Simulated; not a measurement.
# Junctions in In chains under bias

Does the current follow the zero-bias conductance, and where does the voltage drop?

How it was computed: unnamed code, plane waves with PAW datasets at 340 eV (under the recommended cutoff), PBE, without spin where no moment is listed, self-consistent under bias at 300 K; chains of about 40 Å on each side with vacuum beyond, boxes 6 Å wide, and wider along a wide molecule. The misfit measures how far a lead departs from the perfect chain at its reservoir.

The runs side by side:

| bridge | G at 0 V (G₀) | bias (V) | current (μA) | I / (G V) | share of the bias at the junction | misfit at this bias (meV) |
| --- | --- | --- | --- | --- | --- | --- |
| bond stretched by 1.5 Å | 0.98 | 1 | 40.4 | 0.53 | 0.99 | 32 |
| C2 | 1.53 | 1 | 33.5 | 0.28 | 0.90 | 32 |
| S | 1.61 | 1 | 67.2 | 0.54 | 0.99 | 31 |
| bond stretched by 0.8 Å | 2.29 | 1 | 87.9 | 0.5 | 0.90 | 30 |

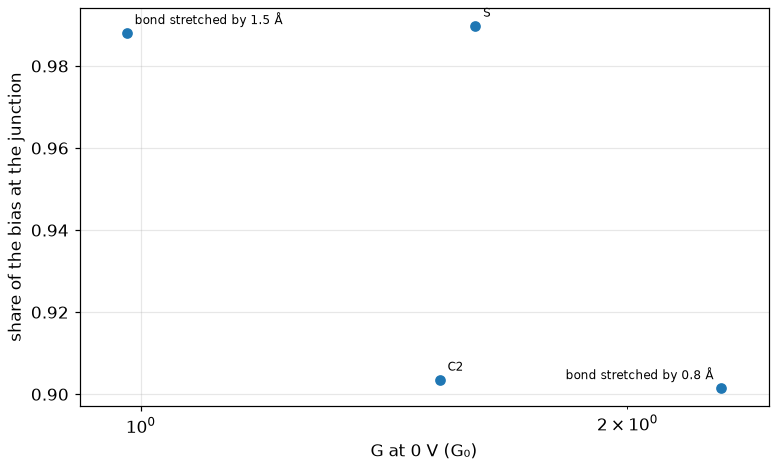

Share of the bias that drops at the junction.

**Reading.** At 1 V the current is 0.28 (C2) to 0.54 (S) times what the zero-bias conductance gives; for bond stretched by 0.8 Å, 2.29 × 77.48 μS × 1 V = 177 μA against 87.9 μA. The junction takes 90 to 99 % of the bias; the rest drops at the reservoirs.

Caveats: Misfits reach 32 meV; the manual asks for some hundredths of an eV at most. One bias a row: shares and ratios differ at other biases. Boxes this narrow couple a chain to its images. Stretched bonds are not relaxed, and the leads' spacing is a typed one. Narrow lead bands can close part of the bias window, which shapes both the current and the share of the drop. Sweeps without a point at 1 V are left out. No heating and no current-induced forces. 1 of 5 sweeps on this metal are left out, since their leads' misfit at 0 or 1 V passes 60 meV. Runs on some systems are kept out of this data set and are not in the table, so it may lack members of the series.

Measured cost of this study's runs, whether or not they are used above (SCF and current under bias, PBE, k-mesh 1×1×1, cutoff 340 eV), on shared hosts:

| formula | atoms | hardware | wall time |
| --- | --- | --- | --- |
| In | 30 | 4 threads of Arm Neoverse V2 | 13 min |
| In15C | 32 | 4 threads of Arm Neoverse V2 | 15 min |
| In30S | 31 | 8 threads of Arm Neoverse V2 | 10 min |
| In | 30 | 8 threads of Arm Neoverse V2 | 9.8 min |
